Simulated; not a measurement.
# Run report: AlN2H4F, molecular dynamics (part 1 of 5)

System: AlN2H4F.
Method: RHF/def2-SVP.

It belongs to a series of runs on one base structure; here: dynamics from the start.

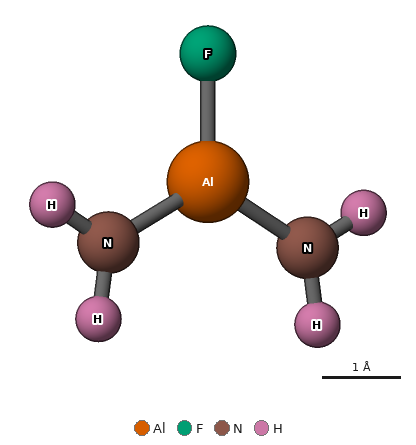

Figure 1. The structure as given in the input (ball-and-stick view, seen at a tilt). Sticks mark near contacts. Bond lengths as drawn: Al–F 1.65 Å, Al–N 1.76 Å and H–N 1.00 Å.

**The input**
```yaml
crystal:
  periodic: [false, false, false]
  atoms:
    - { symbol: Al, position_ang: [-0.003474, 0.034607, -0.104552] }
    - { symbol: F, position_ang: [-0.014007, 0.141583, 1.546831] }
    - { symbol: "N", position_ang: [1.554824, 0.091679, -0.91978] }
    - { symbol: H, position_ang: [1.707073, 0.023469, -1.90706] }
    - { symbol: H, position_ang: [2.432609, 0.196469, -0.448401] }
    - { symbol: "N", position_ang: [-1.55123, -0.12832, -0.925596] }
    - { symbol: H, position_ang: [-2.435221, -0.171348, -0.45616] }
    - { symbol: H, position_ang: [-1.690575, -0.188139, -1.915281] }
basis:
  gaussian: { orbitals: def2-SVP }
hamiltonian:
  xc: hf
md:
  timestep: 1.0
  n_steps: 250
  ensemble: nve
  temperature: 700.0
  initial_velocities: maxwell_boltzmann
  seed: 225929
  masses: [{ species: H, mass: 2.014 }]
```

Machine: 1 thread of Arm Neoverse V2, 24 GiB of memory available, shared host.

Launched with:
```bash
dft run input.yaml --threads 1 --pin off --max-ram 2048MiB --backend cpu --events-out ev --progress --plain --runs-dir out
```

**The program's output**
```
Engine: dft, aarch64-unknown-linux-gnu
Functional definition: HF
  exchange = exact_x
  correlation = 0
835 factors; integrals over basis functions are off by at most 5.3e-4 eV
mean field evaluation 1: about -12308.6468 eV, gradient 4.8e1 eV
mean field evaluation 2: about -12308.6931 eV, gradient 4.8e1 eV
mean field evaluation 4: about -12313.1375 eV, gradient 2.4e0 eV
mean field evaluation 8: about -12313.1703 eV, gradient 2.2e-1 eV
mean field -12313.17047813 eV, -452.5006689045 hartree, gradient 2.3e-5 eV, S^2 0.000000; 0 other end points of the search recorded, 0 dependent functions left out
the calculation of the forces begins
reference -12313.17047813 eV, -452.5006689045 hartree; 20, 20 occupied and 60, 60 virtual orbitals, 835 factors
md step     0: t =     0.00 fs  T =   700.0 K  F+E_penalty+E_count = -12313.17047813 eV  E_kin = 0.542892 eV  conserved = -12312.62758613 eV  (33 SCF iters)
these checks for a lower state are left out or cut short: starts, cluster_reference, orbital_swaps, neighbouring_geometries, increment
835 factors; integrals over basis functions are off by at most 4.8e-4 eV
mean field evaluation 16: about -12313.1240 eV, gradient 3.5e-4 eV
mean field -12313.12401354 eV, -452.4989613623 hartree, gradient 5.1e-5 eV, S^2 0.000000; 0 other end points of the search recorded, 0 dependent functions left out
the calculation of the forces begins
reference -12313.12401354 eV, -452.4989613623 hartree; 20, 20 occupied and 60, 60 virtual orbitals, 835 factors
md step     1: t =     1.00 fs  T =   644.0 K  F+E_penalty+E_count = -12313.12401354 eV  E_kin = 0.499444 eV  conserved = -12312.62456971 eV  (32 SCF iters)
[... from here on the SCF iterations and repeated set-up lines of each step are left out, up to the last step ...]
md step     2: t =     2.00 fs  T =   532.9 K  F+E_penalty+E_count = -12313.03123104 eV  E_kin = 0.413320 eV  conserved = -12312.61791056 eV  (31 SCF iters)
md step     3: t =     3.00 fs  T =   477.4 K  F+E_penalty+E_count = -12312.98664747 eV  E_kin = 0.370240 eV  conserved = -12312.61640734 eV  (33 SCF iters)
md step     4: t =     4.00 fs  T =   503.8 K  F+E_penalty+E_count = -12313.01235458 eV  E_kin = 0.390765 eV  conserved = -12312.62158963 eV  (32 SCF iters)
md step     5: t =     5.00 fs  T =   529.5 K  F+E_penalty+E_count = -12313.03618125 eV  E_kin = 0.410686 eV  conserved = -12312.62549493 eV  (32 SCF iters)
md step     6: t =     6.00 fs  T =   483.2 K  F+E_penalty+E_count = -12312.99890378 eV  E_kin = 0.374729 eV  conserved = -12312.62417488 eV  (32 SCF iters)
md step     7: t =     7.00 fs  T =   381.9 K  F+E_penalty+E_count = -12312.91639724 eV  E_kin = 0.296173 eV  conserved = -12312.62022443 eV  (32 SCF iters)
md step     8: t =     8.00 fs  T =   296.6 K  F+E_penalty+E_count = -12312.84720903 eV  E_kin = 0.230004 eV  conserved = -12312.61720489 eV  (32 SCF iters)
md step     9: t =     9.00 fs  T =   284.9 K  F+E_penalty+E_count = -12312.83799031 eV  E_kin = 0.220970 eV  conserved = -12312.61702074 eV  (33 SCF iters)
md step    10: t =    10.00 fs  T =   350.2 K  F+E_penalty+E_count = -12312.89153440 eV  E_kin = 0.271613 eV  conserved = -12312.61992131 eV  (33 SCF iters)
md step    11: t =    11.00 fs  T =   436.4 K  F+E_penalty+E_count = -12312.96283673 eV  E_kin = 0.338454 eV  conserved = -12312.62438308 eV  (31 SCF iters)
md step    12: t =    12.00 fs  T =   462.7 K  F+E_penalty+E_count = -12312.98550952 eV  E_kin = 0.358813 eV  conserved = -12312.62669660 eV  (31 SCF iters)
md step    13: t =    13.00 fs  T =   394.9 K  F+E_penalty+E_count = -12312.92955016 eV  E_kin = 0.306256 eV  conserved = -12312.62329399 eV  (32 SCF iters)
md step    14: t =    14.00 fs  T =   298.2 K  F+E_penalty+E_count = -12312.84848673 eV  E_kin = 0.231262 eV  conserved = -12312.61722436 eV  (31 SCF iters)
md step    15: t =    15.00 fs  T =   274.1 K  F+E_penalty+E_count = -12312.82946938 eV  E_kin = 0.212585 eV  conserved = -12312.61688446 eV  (33 SCF iters)
md step    16: t =    16.00 fs  T =   329.9 K  F+E_penalty+E_count = -12312.87813846 eV  E_kin = 0.255848 eV  conserved = -12312.62229068 eV  (32 SCF iters)
md step    17: t =    17.00 fs  T =   376.0 K  F+E_penalty+E_count = -12312.91721701 eV  E_kin = 0.291591 eV  conserved = -12312.62562559 eV  (32 SCF iters)
md step    18: t =    18.00 fs  T =   348.4 K  F+E_penalty+E_count = -12312.89414380 eV  E_kin = 0.270227 eV  conserved = -12312.62391717 eV  (32 SCF iters)
md step    19: t =    19.00 fs  T =   271.0 K  F+E_penalty+E_count = -12312.83017854 eV  E_kin = 0.210154 eV  conserved = -12312.62002496 eV  (33 SCF iters)
md step    20: t =    20.00 fs  T =   213.6 K  F+E_penalty+E_count = -12312.78295899 eV  E_kin = 0.165656 eV  conserved = -12312.61730313 eV  (36 SCF iters)
md step    21: t =    21.00 fs  T =   228.3 K  F+E_penalty+E_count = -12312.79446640 eV  E_kin = 0.177054 eV  conserved = -12312.61741221 eV  (32 SCF iters)
md step    22: t =    22.00 fs  T =   312.7 K  F+E_penalty+E_count = -12312.86292860 eV  E_kin = 0.242495 eV  conserved = -12312.62043315 eV  (33 SCF iters)
md step    23: t =    23.00 fs  T =   409.0 K  F+E_penalty+E_count = -12312.94187808 eV  E_kin = 0.317194 eV  conserved = -12312.62468372 eV  (32 SCF iters)
md step    24: t =    24.00 fs  T =   441.8 K  F+E_penalty+E_count = -12312.96905675 eV  E_kin = 0.342636 eV  conserved = -12312.62642063 eV  (31 SCF iters)
md step    25: t =    25.00 fs  T =   388.0 K  F+E_penalty+E_count = -12312.92365013 eV  E_kin = 0.300899 eV  conserved = -12312.62275135 eV  (31 SCF iters)
md step    26: t =    26.00 fs  T =   316.0 K  F+E_penalty+E_count = -12312.86267641 eV  E_kin = 0.245053 eV  conserved = -12312.61762385 eV  (33 SCF iters)
md step    27: t =    27.00 fs  T =   311.5 K  F+E_penalty+E_count = -12312.85983188 eV  E_kin = 0.241571 eV  conserved = -12312.61826085 eV  (33 SCF iters)
md step    28: t =    28.00 fs  T =   365.3 K  F+E_penalty+E_count = -12312.90644668 eV  E_kin = 0.283297 eV  conserved = -12312.62314993 eV  (31 SCF iters)
md step    29: t =    29.00 fs  T =   393.1 K  F+E_penalty+E_count = -12312.93044492 eV  E_kin = 0.304911 eV  conserved = -12312.62553365 eV  (31 SCF iters)
md step    30: t =    30.00 fs  T =   345.9 K  F+E_penalty+E_count = -12312.89184482 eV  E_kin = 0.268246 eV  conserved = -12312.62359846 eV  (31 SCF iters)
md step    31: t =    31.00 fs  T =   252.2 K  F+E_penalty+E_count = -12312.81552433 eV  E_kin = 0.195570 eV  conserved = -12312.61995386 eV  (32 SCF iters)
md step    32: t =    32.00 fs  T =   178.4 K  F+E_penalty+E_count = -12312.75577282 eV  E_kin = 0.138359 eV  conserved = -12312.61741405 eV  (31 SCF iters)
md step    33: t =    33.00 fs  T =   173.1 K  F+E_penalty+E_count = -12312.75177383 eV  E_kin = 0.134261 eV  conserved = -12312.61751239 eV  (33 SCF iters)
md step    34: t =    34.00 fs  T =   234.1 K  F+E_penalty+E_count = -12312.80192370 eV  E_kin = 0.181553 eV  conserved = -12312.62037045 eV  (33 SCF iters)
md step    35: t =    35.00 fs  T =   307.5 K  F+E_penalty+E_count = -12312.86268513 eV  E_kin = 0.238490 eV  conserved = -12312.62419529 eV  (33 SCF iters)
md step    36: t =    36.00 fs  T =   326.5 K  F+E_penalty+E_count = -12312.87856660 eV  E_kin = 0.253229 eV  conserved = -12312.62533783 eV  (31 SCF iters)
md step    37: t =    37.00 fs  T =   276.9 K  F+E_penalty+E_count = -12312.83653709 eV  E_kin = 0.214723 eV  conserved = -12312.62181360 eV  (32 SCF iters)
md step    38: t =    38.00 fs  T =   221.8 K  F+E_penalty+E_count = -12312.78989165 eV  E_kin = 0.172019 eV  conserved = -12312.61787297 eV  (32 SCF iters)
md step    39: t =    39.00 fs  T =   227.9 K  F+E_penalty+E_count = -12312.79560444 eV  E_kin = 0.176715 eV  conserved = -12312.61888919 eV  (32 SCF iters)
md step    40: t =    40.00 fs  T =   280.0 K  F+E_penalty+E_count = -12312.83999944 eV  E_kin = 0.217158 eV  conserved = -12312.62284124 eV  (32 SCF iters)
md step    41: t =    41.00 fs  T =   309.2 K  F+E_penalty+E_count = -12312.86442737 eV  E_kin = 0.239769 eV  conserved = -12312.62465884 eV  (31 SCF iters)
md step    42: t =    42.00 fs  T =   277.5 K  F+E_penalty+E_count = -12312.83829237 eV  E_kin = 0.215229 eV  conserved = -12312.62306340 eV  (32 SCF iters)
md step    43: t =    43.00 fs  T =   209.5 K  F+E_penalty+E_count = -12312.78250267 eV  E_kin = 0.162516 eV  conserved = -12312.61998677 eV  (34 SCF iters)
md step    44: t =    44.00 fs  T =   161.2 K  F+E_penalty+E_count = -12312.74279110 eV  E_kin = 0.125029 eV  conserved = -12312.61776162 eV  (33 SCF iters)
md step    45: t =    45.00 fs  T =   174.3 K  F+E_penalty+E_count = -12312.75306496 eV  E_kin = 0.135208 eV  conserved = -12312.61785716 eV  (33 SCF iters)
md step    46: t =    46.00 fs  T =   246.5 K  F+E_penalty+E_count = -12312.81161232 eV  E_kin = 0.191201 eV  conserved = -12312.62041099 eV  (33 SCF iters)
md step    47: t =    47.00 fs  T =   330.3 K  F+E_penalty+E_count = -12312.87984318 eV  E_kin = 0.256169 eV  conserved = -12312.62367414 eV  (32 SCF iters)
md step    48: t =    48.00 fs  T =   369.2 K  F+E_penalty+E_count = -12312.91076433 eV  E_kin = 0.286313 eV  conserved = -12312.62445127 eV  (31 SCF iters)
md step    49: t =    49.00 fs  T =   353.6 K  F+E_penalty+E_count = -12312.89578392 eV  E_kin = 0.274225 eV  conserved = -12312.62155871 eV  (31 SCF iters)
md step    50: t =    50.00 fs  T =   334.6 K  F+E_penalty+E_count = -12312.87824971 eV  E_kin = 0.259488 eV  conserved = -12312.61876129 eV  (32 SCF iters)
md step    51: t =    51.00 fs  T =   360.4 K  F+E_penalty+E_count = -12312.89922409 eV  E_kin = 0.279483 eV  conserved = -12312.61974126 eV  (33 SCF iters)
md step    52: t =    52.00 fs  T =   416.2 K  F+E_penalty+E_count = -12312.94557983 eV  E_kin = 0.322752 eV  conserved = -12312.62282747 eV  (32 SCF iters)
md step    53: t =    53.00 fs  T =   447.0 K  F+E_penalty+E_count = -12312.97124915 eV  E_kin = 0.346703 eV  conserved = -12312.62454572 eV  (32 SCF iters)
md step    54: t =    54.00 fs  T =   418.7 K  F+E_penalty+E_count = -12312.94835733 eV  E_kin = 0.324759 eV  conserved = -12312.62359815 eV  (31 SCF iters)
md step    55: t =    55.00 fs  T =   346.1 K  F+E_penalty+E_count = -12312.88933044 eV  E_kin = 0.268395 eV  conserved = -12312.62093548 eV  (33 SCF iters)
md step    56: t =    56.00 fs  T =   277.3 K  F+E_penalty+E_count = -12312.83364897 eV  E_kin = 0.215087 eV  conserved = -12312.61856187 eV  (33 SCF iters)
md step    57: t =    57.00 fs  T =   256.1 K  F+E_penalty+E_count = -12312.81690083 eV  E_kin = 0.198627 eV  conserved = -12312.61827389 eV  (33 SCF iters)
md step    58: t =    58.00 fs  T =   286.8 K  F+E_penalty+E_count = -12312.84293598 eV  E_kin = 0.222419 eV  conserved = -12312.62051663 eV  (33 SCF iters)
md step    59: t =    59.00 fs  T =   328.1 K  F+E_penalty+E_count = -12312.87804630 eV  E_kin = 0.254482 eV  conserved = -12312.62356397 eV  (32 SCF iters)
md step    60: t =    60.00 fs  T =   328.4 K  F+E_penalty+E_count = -12312.87882088 eV  E_kin = 0.254688 eV  conserved = -12312.62413321 eV  (32 SCF iters)
md step    61: t =    61.00 fs  T =   282.1 K  F+E_penalty+E_count = -12312.83994924 eV  E_kin = 0.218813 eV  conserved = -12312.62113627 eV  (32 SCF iters)
md step    62: t =    62.00 fs  T =   242.4 K  F+E_penalty+E_count = -12312.80640418 eV  E_kin = 0.187992 eV  conserved = -12312.61841240 eV  (33 SCF iters)
md step    63: t =    63.00 fs  T =   256.7 K  F+E_penalty+E_count = -12312.81836976 eV  E_kin = 0.199050 eV  conserved = -12312.61931952 eV  (33 SCF iters)
md step    64: t =    64.00 fs  T =   310.8 K  F+E_penalty+E_count = -12312.86323316 eV  E_kin = 0.241031 eV  conserved = -12312.62220181 eV  (32 SCF iters)
md step    65: t =    65.00 fs  T =   351.9 K  F+E_penalty+E_count = -12312.89687760 eV  E_kin = 0.272884 eV  conserved = -12312.62399347 eV  (35 SCF iters)
md step    66: t =    66.00 fs  T =   343.8 K  F+E_penalty+E_count = -12312.88998189 eV  E_kin = 0.266616 eV  conserved = -12312.62336629 eV  (32 SCF iters)
md step    67: t =    67.00 fs  T =   295.5 K  F+E_penalty+E_count = -12312.85022549 eV  E_kin = 0.229208 eV  conserved = -12312.62101739 eV  (33 SCF iters)
md step    68: t =    68.00 fs  T =   249.6 K  F+E_penalty+E_count = -12312.81243757 eV  E_kin = 0.193610 eV  conserved = -12312.61882801 eV  (33 SCF iters)
md step    69: t =    69.00 fs  T =   246.5 K  F+E_penalty+E_count = -12312.80969791 eV  E_kin = 0.191191 eV  conserved = -12312.61850682 eV  (33 SCF iters)
md step    70: t =    70.00 fs  T =   292.1 K  F+E_penalty+E_count = -12312.84695096 eV  E_kin = 0.226559 eV  conserved = -12312.62039161 eV  (33 SCF iters)
md step    71: t =    71.00 fs  T =   352.7 K  F+E_penalty+E_count = -12312.89641211 eV  E_kin = 0.273516 eV  conserved = -12312.62289648 eV  (33 SCF iters)
md step    72: t =    72.00 fs  T =   385.3 K  F+E_penalty+E_count = -12312.92231294 eV  E_kin = 0.298812 eV  conserved = -12312.62350065 eV  (32 SCF iters)
md step    73: t =    73.00 fs  T =   381.2 K  F+E_penalty+E_count = -12312.91734620 eV  E_kin = 0.295658 eV  conserved = -12312.62168833 eV  (32 SCF iters)
md step    74: t =    74.00 fs  T =   372.8 K  F+E_penalty+E_count = -12312.90890036 eV  E_kin = 0.289108 eV  conserved = -12312.61979270 eV  (33 SCF iters)
md step    75: t =    75.00 fs  T =   394.8 K  F+E_penalty+E_count = -12312.92578767 eV  E_kin = 0.306214 eV  conserved = -12312.61957401 eV  (32 SCF iters)
md step    76: t =    76.00 fs  T =   450.6 K  F+E_penalty+E_count = -12312.97062417 eV  E_kin = 0.349482 eV  conserved = -12312.62114220 eV  (32 SCF iters)
md step    77: t =    77.00 fs  T =   508.2 K  F+E_penalty+E_count = -12313.01760003 eV  E_kin = 0.394109 eV  conserved = -12312.62349062 eV  (33 SCF iters)
md step    78: t =    78.00 fs  T =   523.9 K  F+E_penalty+E_count = -12313.03063371 eV  E_kin = 0.406314 eV  conserved = -12312.62431946 eV  (32 SCF iters)
md step    79: t =    79.00 fs  T =   483.4 K  F+E_penalty+E_count = -12312.99746866 eV  E_kin = 0.374918 eV  conserved = -12312.62255043 eV  (31 SCF iters)
md step    80: t =    80.00 fs  T =   418.8 K  F+E_penalty+E_count = -12312.94466153 eV  E_kin = 0.324782 eV  conserved = -12312.61987916 eV  (32 SCF iters)
md step    81: t =    81.00 fs  T =   379.2 K  F+E_penalty+E_count = -12312.91277895 eV  E_kin = 0.294057 eV  conserved = -12312.61872156 eV  (33 SCF iters)
md step    82: t =    82.00 fs  T =   387.0 K  F+E_penalty+E_count = -12312.92006914 eV  E_kin = 0.300139 eV  conserved = -12312.61993018 eV  (33 SCF iters)
md step    83: t =    83.00 fs  T =   421.7 K  F+E_penalty+E_count = -12312.94930405 eV  E_kin = 0.327092 eV  conserved = -12312.62221212 eV  (31 SCF iters)
md step    84: t =    84.00 fs  T =   443.5 K  F+E_penalty+E_count = -12312.96727614 eV  E_kin = 0.343954 eV  conserved = -12312.62332243 eV  (32 SCF iters)
md step    85: t =    85.00 fs  T =   432.5 K  F+E_penalty+E_count = -12312.95782796 eV  E_kin = 0.335403 eV  conserved = -12312.62242457 eV  (31 SCF iters)
md step    86: t =    86.00 fs  T =   404.8 K  F+E_penalty+E_count = -12312.93450800 eV  E_kin = 0.313939 eV  conserved = -12312.62056886 eV  (32 SCF iters)
md step    87: t =    87.00 fs  T =   395.0 K  F+E_penalty+E_count = -12312.92553300 eV  E_kin = 0.306344 eV  conserved = -12312.61918933 eV  (34 SCF iters)
md step    88: t =    88.00 fs  T =   425.5 K  F+E_penalty+E_count = -12312.94994204 eV  E_kin = 0.329970 eV  conserved = -12312.61997242 eV  (31 SCF iters)
md step    89: t =    89.00 fs  T =   478.3 K  F+E_penalty+E_count = -12312.99372460 eV  E_kin = 0.370935 eV  conserved = -12312.62278921 eV  (31 SCF iters)
md step    90: t =    90.00 fs  T =   504.0 K  F+E_penalty+E_count = -12313.01521846 eV  E_kin = 0.390881 eV  conserved = -12312.62433790 eV  (32 SCF iters)
md step    91: t =    91.00 fs  T =   475.7 K  F+E_penalty+E_count = -12312.99172770 eV  E_kin = 0.368955 eV  conserved = -12312.62277318 eV  (31 SCF iters)
md step    92: t =    92.00 fs  T =   420.2 K  F+E_penalty+E_count = -12312.94592300 eV  E_kin = 0.325878 eV  conserved = -12312.62004527 eV  (31 SCF iters)
md step    93: t =    93.00 fs  T =   386.9 K  F+E_penalty+E_count = -12312.91886667 eV  E_kin = 0.300050 eV  conserved = -12312.61881644 eV  (32 SCF iters)
md step    94: t =    94.00 fs  T =   400.1 K  F+E_penalty+E_count = -12312.93018816 eV  E_kin = 0.310321 eV  conserved = -12312.61986753 eV  (32 SCF iters)
md step    95: t =    95.00 fs  T =   442.4 K  F+E_penalty+E_count = -12312.96513494 eV  E_kin = 0.343112 eV  conserved = -12312.62202307 eV  (32 SCF iters)
md step    96: t =    96.00 fs  T =   474.6 K  F+E_penalty+E_count = -12312.99163921 eV  E_kin = 0.368083 eV  conserved = -12312.62355659 eV  (32 SCF iters)
md step    97: t =    97.00 fs  T =   468.1 K  F+E_penalty+E_count = -12312.98657009 eV  E_kin = 0.363036 eV  conserved = -12312.62353406 eV  (32 SCF iters)
md step    98: t =    98.00 fs  T =   425.3 K  F+E_penalty+E_count = -12312.95143934 eV  E_kin = 0.329826 eV  conserved = -12312.62161327 eV  (32 SCF iters)
md step    99: t =    99.00 fs  T =   384.0 K  F+E_penalty+E_count = -12312.91656954 eV  E_kin = 0.297778 eV  conserved = -12312.61879133 eV  (31 SCF iters)
md step   100: t =   100.00 fs  T =   390.9 K  F+E_penalty+E_count = -12312.92188116 eV  E_kin = 0.303173 eV  conserved = -12312.61870800 eV  (32 SCF iters)
md step   101: t =   101.00 fs  T =   443.2 K  F+E_penalty+E_count = -12312.96609636 eV  E_kin = 0.343718 eV  conserved = -12312.62237854 eV  (31 SCF iters)
md step   102: t =   102.00 fs  T =   478.4 K  F+E_penalty+E_count = -12312.99600718 eV  E_kin = 0.371009 eV  conserved = -12312.62499847 eV  (31 SCF iters)
md step   103: t =   103.00 fs  T =   449.6 K  F+E_penalty+E_count = -12312.97229426 eV  E_kin = 0.348727 eV  conserved = -12312.62356739 eV  (32 SCF iters)
md step   104: t =   104.00 fs  T =   378.2 K  F+E_penalty+E_count = -12312.91361425 eV  E_kin = 0.293302 eV  conserved = -12312.62031214 eV  (32 SCF iters)
md step   105: t =   105.00 fs  T =   321.6 K  F+E_penalty+E_count = -12312.86775537 eV  E_kin = 0.249397 eV  conserved = -12312.61835818 eV  (32 SCF iters)
md step   106: t =   106.00 fs  T =   317.0 K  F+E_penalty+E_count = -12312.86473749 eV  E_kin = 0.245867 eV  conserved = -12312.61887008 eV  (33 SCF iters)
md step   107: t =   107.00 fs  T =   355.6 K  F+E_penalty+E_count = -12312.89703261 eV  E_kin = 0.275820 eV  conserved = -12312.62121257 eV  (33 SCF iters)
md step   108: t =   108.00 fs  T =   393.0 K  F+E_penalty+E_count = -12312.92863361 eV  E_kin = 0.304809 eV  conserved = -12312.62382414 eV  (33 SCF iters)
md step   109: t =   109.00 fs  T =   381.2 K  F+E_penalty+E_count = -12312.92039061 eV  E_kin = 0.295673 eV  conserved = -12312.62471718 eV  (34 SCF iters)
md step   110: t =   110.00 fs  T =   308.9 K  F+E_penalty+E_count = -12312.86183617 eV  E_kin = 0.239559 eV  conserved = -12312.62227689 eV  (32 SCF iters)
md step   111: t =   111.00 fs  T =   225.4 K  F+E_penalty+E_count = -12312.79283515 eV  E_kin = 0.174805 eV  conserved = -12312.61802996 eV  (32 SCF iters)
md step   112: t =   112.00 fs  T =   204.5 K  F+E_penalty+E_count = -12312.77595923 eV  E_kin = 0.158630 eV  conserved = -12312.61732953 eV  (32 SCF iters)
md step   113: t =   113.00 fs  T =   256.5 K  F+E_penalty+E_count = -12312.82056111 eV  E_kin = 0.198952 eV  conserved = -12312.62160946 eV  (32 SCF iters)
md step   114: t =   114.00 fs  T =   309.4 K  F+E_penalty+E_count = -12312.86491659 eV  E_kin = 0.239924 eV  conserved = -12312.62499261 eV  (33 SCF iters)
md step   115: t =   115.00 fs  T =   300.6 K  F+E_penalty+E_count = -12312.85692579 eV  E_kin = 0.233107 eV  conserved = -12312.62381896 eV  (32 SCF iters)
md step   116: t =   116.00 fs  T =   243.9 K  F+E_penalty+E_count = -12312.80953000 eV  E_kin = 0.189125 eV  conserved = -12312.62040466 eV  (32 SCF iters)
md step   117: t =   117.00 fs  T =   198.5 K  F+E_penalty+E_count = -12312.77198753 eV  E_kin = 0.153912 eV  conserved = -12312.61807566 eV  (33 SCF iters)
md step   118: t =   118.00 fs  T =   208.4 K  F+E_penalty+E_count = -12312.77981458 eV  E_kin = 0.161624 eV  conserved = -12312.61819040 eV  (33 SCF iters)
md step   119: t =   119.00 fs  T =   272.0 K  F+E_penalty+E_count = -12312.83135999 eV  E_kin = 0.210926 eV  conserved = -12312.62043352 eV  (33 SCF iters)
md step   120: t =   120.00 fs  T =   345.8 K  F+E_penalty+E_count = -12312.89173707 eV  E_kin = 0.268197 eV  conserved = -12312.62353983 eV  (32 SCF iters)
md step   121: t =   121.00 fs  T =   372.7 K  F+E_penalty+E_count = -12312.91429665 eV  E_kin = 0.289019 eV  conserved = -12312.62527769 eV  (32 SCF iters)
```

Cost: the run behind this (8 atoms in its input) took 3.4 min of wall time on one thread of Arm Neoverse V2. The machine was shared, and the program was a development build.
